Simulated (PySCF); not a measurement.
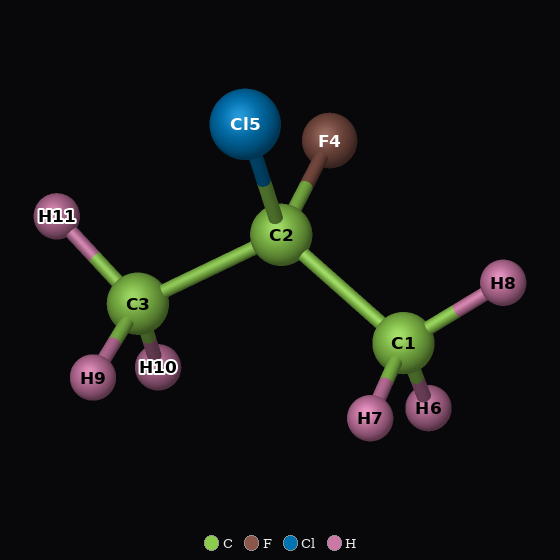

The computed structure is the end point of a PBE0-D3(BJ)/def2-SVP optimisation. No frequency run is at hand to confirm it as a minimum. Method: TDDFT PBE0/def2-SVPD, vertical, gas phase, core orbitals frozen in the response (PySCF 2.14.0), and the same with a continuum solvent (IEF-PCM, Bondi radii x 1.2, gas-phase geometry).

How do dipole (D), HOMO–LUMO gap (eV), lowest singlet (eV) change in cyclohexane (ε = 2.0), dimethylsulfoxide (ε = 46.8)?

```tsv
medium	dipole (D)	HOMO–LUMO gap (eV)	lowest singlet (eV)
gas phase	2.48	9.06	7.32
cyclohexane	2.78	9.09	7.34
dimethylsulfoxide	3.28	9.14	7.39
```

Run times: 3 timed runs behind this (TDDFT PBE0/def2-SVPD; inputs of 11 atoms) took 18 to 25 s of wall time each, on one thread (processor not recorded).
